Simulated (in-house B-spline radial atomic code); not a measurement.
The Bk²⁺ ion in the configuration [Xe] 4f14 5d9 5f9 6s2 6p6 6f1. It sits in a hard spherical wall of radius 1.72 bohr. Method: scalar-relativistic (spin-free one-electron X2C) PBE, spherical fractional occupations, Fermi nucleus, hard spherical wall, basis-set limit; computed with an in-house B-spline radial code. Radial functions and radii carry no picture-change correction.

```
Z = 97
electrons = 95.0
configuration = [Xe] 4f14 5d9 5f9 6s2 6p6 6f1
hamiltonian = x2c
method = pbe,pbe
spin_polarised = False
nucleus = fermi
rms_radius = 5.815319278795736
mass_number = 247
atomic_mass = 247.070305889
speed_of_light = 137.035999084
wall_radius = 1.72
```

Wanted: the radial probability densities P² of 6f, 5f and 5d.

5d: outer maximum at 0.736 bohr, ⟨r⟩ = 0.800 bohr, 2 nodes, eigenvalue −58.1 eV; 5f: outer maximum at 0.903 bohr, ⟨r⟩ = 0.929 bohr, 1 node, eigenvalue 64.2 eV; 6f: outer maximum at 1.34 bohr, ⟨r⟩ = 0.995 bohr, 2 nodes, eigenvalue 252.7 eV.

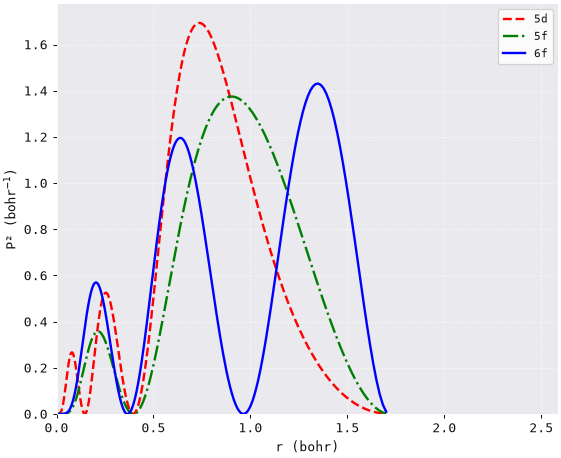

The run behind this needed 0.11 s on one thread (processor not recorded).
